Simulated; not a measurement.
# Calculations on C2H5BF2S

**1. Relaxation**

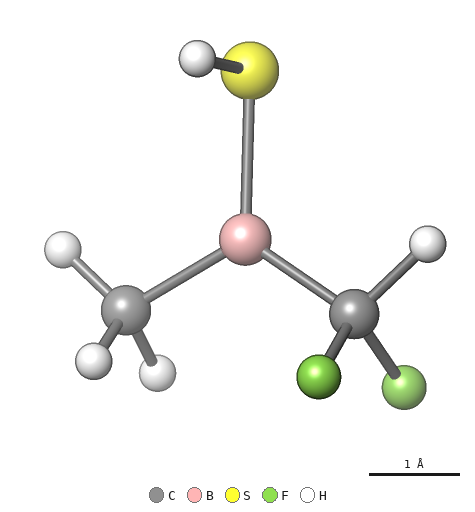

This is the input geometry for a relaxation of C2H5BF2S. The picture is a ball-and-stick view, seen at a tilt.

The run was meant to prepare an end point of a later path (hydrogen shift) calculation, from a guessed geometry; whether the relaxed structure still is that end point isn't judged here.

All numbers below come from an electronic-structure code, RKS BLYP-D4/6-31G*.

The input:
```yaml
crystal:
  periodic: [false, false, false]
  atoms:
    - { symbol: C, position_ang: [0.293, -1.1055, -0.9592] }
    - { symbol: B, position_ang: [-0.3061, -0.1403, 0.2012] }
    - { symbol: S, position_ang: [-1.2982, -0.9027, 1.615] }
    - { symbol: C, position_ang: [0.0394, 1.4406, 0.1746] }
    - { symbol: F, position_ang: [1.3286, 1.6605, 0.1614] }
    - { symbol: F, position_ang: [-0.5968, 1.9948, -0.9599] }
    - { symbol: H, position_ang: [-0.1669, -0.7308, -1.9323] }
    - { symbol: H, position_ang: [0.0038, -2.101, -0.791] }
    - { symbol: H, position_ang: [1.3538, -0.9626, -0.9801] }
    - { symbol: H, position_ang: [-0.0876, -1.1141, 2.3964] }
    - { symbol: H, position_ang: [-0.4976, 1.9041, 1.0946] }
basis:
  gaussian: { orbitals: "6-31G*" }
hamiltonian:
  xc: blyp
  dispersion: d4
relax:
  f_tol: 0.02
  max_steps: 50
```

Command:
```bash
dft run input.yaml --threads 2 --pin off --max-ram 3072MiB --backend cpu --events-out ev --progress --plain --runs-dir out
```

What does the optimiser find from here?

Answer. H10 moves most after the best rigid fit: 1.29 Å. By element the largest moves are H 1.29 Å, S 0.62 Å, F 0.30 Å, B 0.26 Å, C 0.21 Å. Near-neighbour distances that change, for instance: C4–F5 1.308 → 1.399 Å, S3–H10 1.456 → 1.366 Å, B2–S3 1.888 → 1.804 Å, C1–B2 1.624 → 1.569 Å. Among the angles between lasting bonds that change: B2–C4–H11 106.1° → 118.6°, B2–S3–H10 91.4° → 99.4°, F5–C4–H11 113.4° → 107.1°. Among other motions, torsion angles change about B2–S3 by about 90°. Over 14 geometry steps the energy falls by 123.3 kJ/mol. Largest force component: 4.5 eV/Å at the start, 0.0016 eV/Å at the end.

History of the run:

```
step  E − E(0), kJ/mol  largest force component, eV/Å
   0              0.00                         4.4855
   1            -40.03                         1.9356
   2            -50.18                         0.3243
   3            -56.91                         0.6016
   4            -69.17                         0.8612
   5            -84.57                         1.0326
   6           -102.17                         0.7824
   7           -114.49                         0.8062
   8           -121.69                         0.2601
   9           -121.77                         0.2536
  10           -123.06                         0.1310
  11           -123.30                         0.0867
  12           -123.32                         0.0912
  13           -123.34                         0.0328
  14           -123.35                         0.0016
```

The structure at the end:

```xyz
11

C     0.2907   -1.0787   -1.0589
B    -0.1292   -0.3249    0.2517
S    -0.7776   -1.2361    1.6678
C     0.0340    1.2721    0.3052
F     1.3814    1.5745    0.0792
F    -0.7093    1.8187   -0.7464
H    -0.2725   -0.6603   -1.9135
H     0.1497   -2.1703   -1.0440
H     1.3541   -0.8629   -1.2734
H    -0.9877   -0.1939    2.5257
H    -0.2681    1.8048    1.2274
```

After the run, drawn alike:

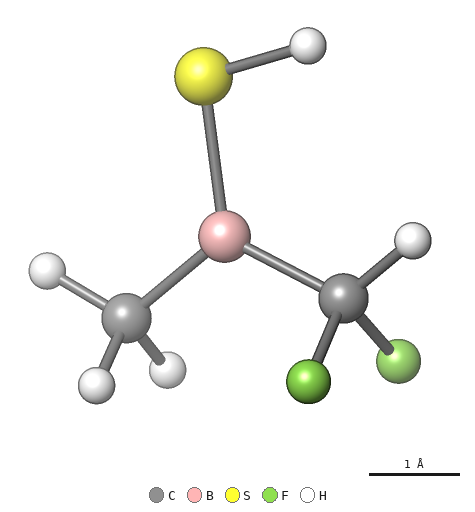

**2. Relaxation**

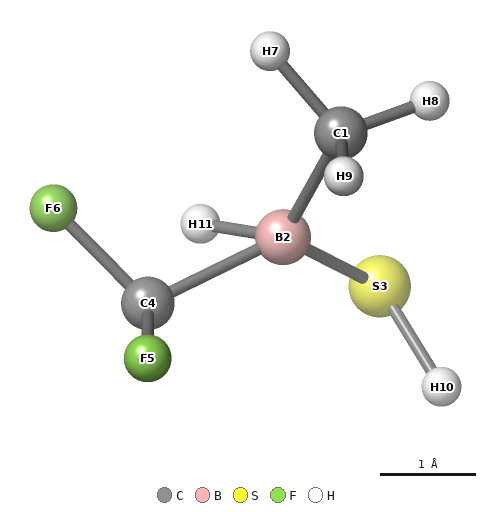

Starting structure of C2H5BF2S. Style: ball-and-stick. Shown from a free direction.

The run was meant to prepare an end point of a later path (hydrogen shift) calculation, from a guessed geometry; whether the relaxed structure still is that end point isn't judged here.

Theory: RKS BLYP-D4/6-31G* in the program.

Input
```yaml
crystal:
  periodic: [false, false, false]
  atoms:
    - { symbol: C, position_ang: [0.293, -1.1055, -0.9592] }
    - { symbol: B, position_ang: [-0.3061, -0.1403, 0.2012] }
    - { symbol: S, position_ang: [-1.2982, -0.9027, 1.615] }
    - { symbol: C, position_ang: [0.0394, 1.4406, 0.1746] }
    - { symbol: F, position_ang: [1.3286, 1.6605, 0.1614] }
    - { symbol: F, position_ang: [-0.5968, 1.9948, -0.9599] }
    - { symbol: H, position_ang: [-0.1669, -0.7308, -1.9323] }
    - { symbol: H, position_ang: [0.0038, -2.101, -0.791] }
    - { symbol: H, position_ang: [1.3538, -0.9626, -0.9801] }
    - { symbol: H, position_ang: [-0.0876, -1.1141, 2.3964] }
    - { symbol: H, position_ang: [-1.19831, 0.61256, 0.12331] }
basis:
  gaussian: { orbitals: "6-31G*" }
hamiltonian:
  xc: blyp
  dispersion: d4
relax:
  f_tol: 0.02
  max_steps: 50
output:
  orbitals: {}
```

Command:
```bash
dft run input.yaml --threads 2 --pin off --max-ram 3072MiB --backend cpu --events-out ev --progress --plain --runs-dir out
```

**Predict the outcome.**

Over 20 geometry steps the energy falls by 442.0 kJ/mol. Largest force component: 3 eV/Å at the start, 0.0095 eV/Å at the end. F6 moves most after the best rigid fit: 1.39 Å. By element the largest moves are F 1.39 Å, H 1.21 Å, S 1.04 Å, B 0.76 Å, C 0.30 Å. Near-neighbour distances that change, for instance: S3–C4 3.059 → 2.044 Å, C4–H11 1.490 → 2.324 Å, B2–S3 1.888 → 2.243 Å, S3–H10 1.456 → 1.363 Å. Among the angles between lasting bonds that change: S3–B2–C4 121.3° → 62.0°, C4–B2–H11 62.2° → 114.3°, S3–B2–H11 84.8° → 103.1°. The run took 62 s on 2 threads of Intel(R) Xeon(R) Platinum 8259CL CPU @ 2.50GHz (Skylake/Cascade Lake) (shared host), peak memory 0.17 GiB.

History of the run:

```
step  E − E(0), kJ/mol  largest force component, eV/Å
   0              0.00                         3.0460
   1           -166.26                         2.1731
   2           -273.63                         1.9062
   3           -327.26                         1.3718
   4           -347.98                         1.9361
   5           -366.18                         1.2442
   6           -377.93                         1.5120
   7           -389.48                         2.0200
   8           -396.93                         1.4277
   9           -403.31                         0.8755
  10           -409.56                         0.5451
  11           -418.82                         0.5186
  12           -427.56                         0.8047
  13           -436.91                         0.3230
  14           -437.69                         0.3963
  15           -441.13                         0.1399
  16           -441.63                         0.0635
  17           -441.83                         0.0634
  18           -441.94                         0.0549
  19           -441.94                         0.0816
  20           -441.97                         0.0095
```

The structure at the end:

```xyz
11

C     0.2475   -1.2048   -1.0141
B    -0.6733   -0.0435   -0.4544
S    -0.7708   -0.0187    1.7862
C    -0.0657    1.1815    0.2893
F     1.2678    1.3668    0.4416
F    -0.6780    2.3807    0.3734
H     0.3916   -1.0492   -2.1009
H    -0.2249   -2.1948   -0.9022
H     1.2525   -1.2428   -0.5595
H     0.4391   -0.6190    1.9678
H    -1.8210    0.0953   -0.7777
```

After the run, drawn alike:

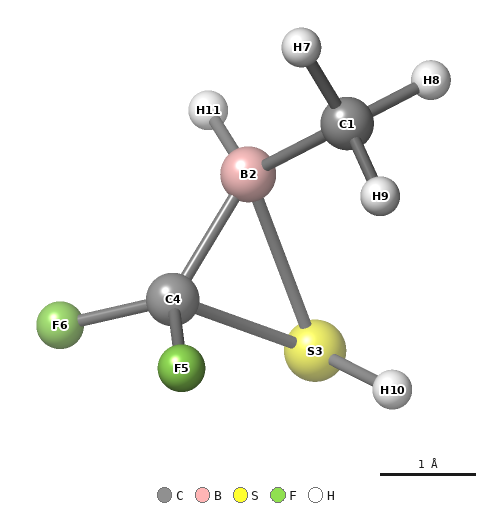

**3. Path**

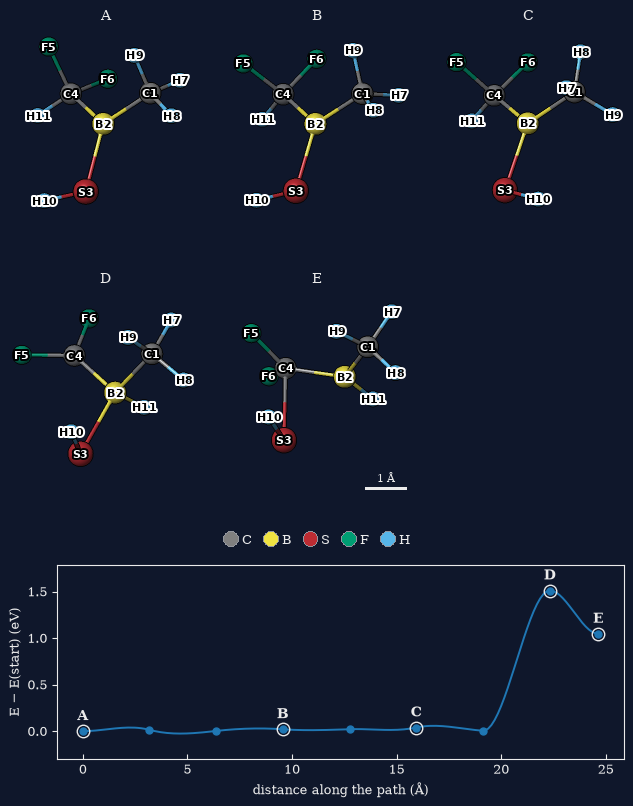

A search for the minimum-energy path of C2H5BF2S by the nudged elastic band. Images are numbered from 0 (start) to 8 (end). Frames A to E are images 0, 3, 5, 7, 8. The picture is a ball-and-stick view, seen from a free direction.

These are results of RKS BLYP-D4/6-31G* in the program, not measurements. Settings: 7 movable images; climbing image; force threshold 0.05 eV/Å; iteration limit 60; starting path through a guess of the saddle point.

Read off the barrier and say what moves.

The energy climbs by 1.51 eV to image 7 and then falls by 0.47 eV, so the end point sits at +1.05 eV. The path has more than one stage, and so few images may leave a stage unresolved. Breaking: C4–H11 (1.11 → 2.17 at the top → 2.32 Å). Forming: B2–H11 (2.35 → 1.23 at the top → 1.20 Å), S3–C4 (2.97 → 2.90 at the top → 2.04 Å). The band converged in 43 iterations. The largest component of the band force went from 17 to 0.048 eV/Å. The climbing image converged on the top of the path. Its vibrational analysis gives one imaginary mode (55i cm⁻¹), as a transition state must have.
